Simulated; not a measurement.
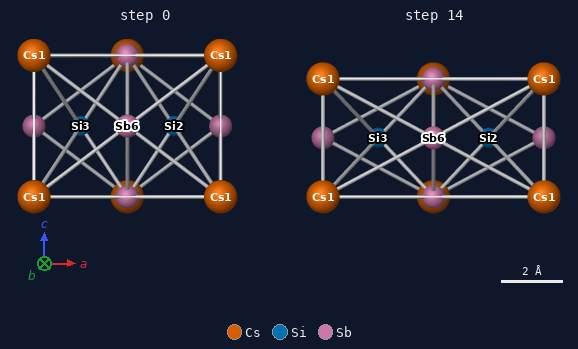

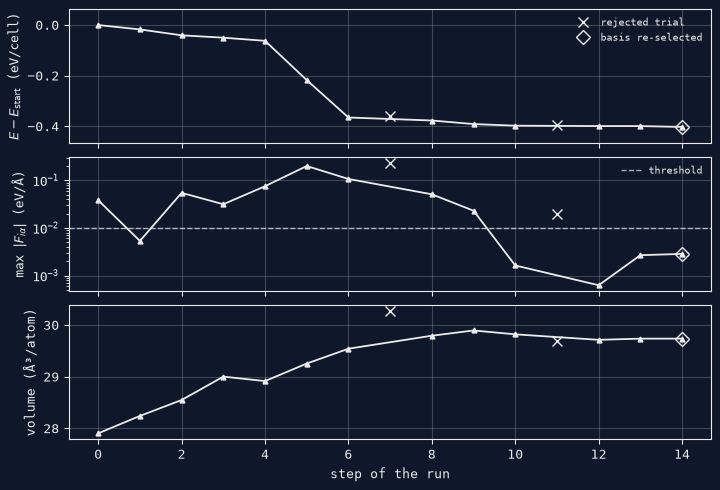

First and last geometry of a relaxation of solid CsSi$_{2}$Sb$_{3}$ (built on the LaAl2Cu3-65 type type), with the history of the run. The picture is a ball-and-stick view of the conventional cell (2 times the calculation's cell), seen along the b axis. Lengths and directions refer to the drawn axes.

All numbers below come from an electronic-structure code, DFT, r2SCAN+rVV10, plane waves, PAW. Settings: plane-wave cutoff 500 eV; k-point mesh 4 × 4 × 6; occupations fermi dirac; smearing width 0.03 eV; no spin polarisation; cell and atoms relaxed; force threshold 0.01 eV/Å; at most 120 steps.

> What do the curves and the structures tell?

It converged. After 11 accepted moves (14 points after the start) the energy has fallen by 0.402 eV per cell of the calculation. Largest force component: 0.038 eV/Å at the start, 0.0028 eV/Å at the end. Pressure: 0.48 GPa at the start and 0.01 GPa at the end. The line search rejected the trial steps at points 7, 11 of the run, counted from 0. The SCF was repeated once at an unchanged geometry on a basis and grid sized afresh for the cell, which shifted the energy by 3.4 meV per cell of the calculation at most. The largest moves relative to the cell, 0.006 Å, are those of Sb atoms. Si and Cs stay in place. The drawn cell changes as follows: a 6.175 → 7.311 Å (+18.4 %), b 11.594 → 12.516 Å (+8.0 %), c 4.677 → 3.899 Å (−16.6 %); the volume changes by +6.6 %. Near-neighbour distances that change, for instance: Cs–Cs 4.677 → 3.899 Å, Cs–Sb 3.793 → 4.365 Å, Si–Si 3.088 → 3.656 Å, Cs–Sb 3.593 → 3.873 Å. The space group stays Cmmm (No. 65).

Time and hardware: the r2SCAN+rVV10 relaxation behind this (6 atoms in its input) took 5.4 min (wall time) on 2 threads of Arm Neoverse V1, with a peak memory of 1.2 GiB. Launch command: `dft run input.yaml --threads 2 --pin off --max-ram 2211MiB --backend cpu --events-out ev --progress --plain --runs-dir out`. The host was shared, and the program was a development build.
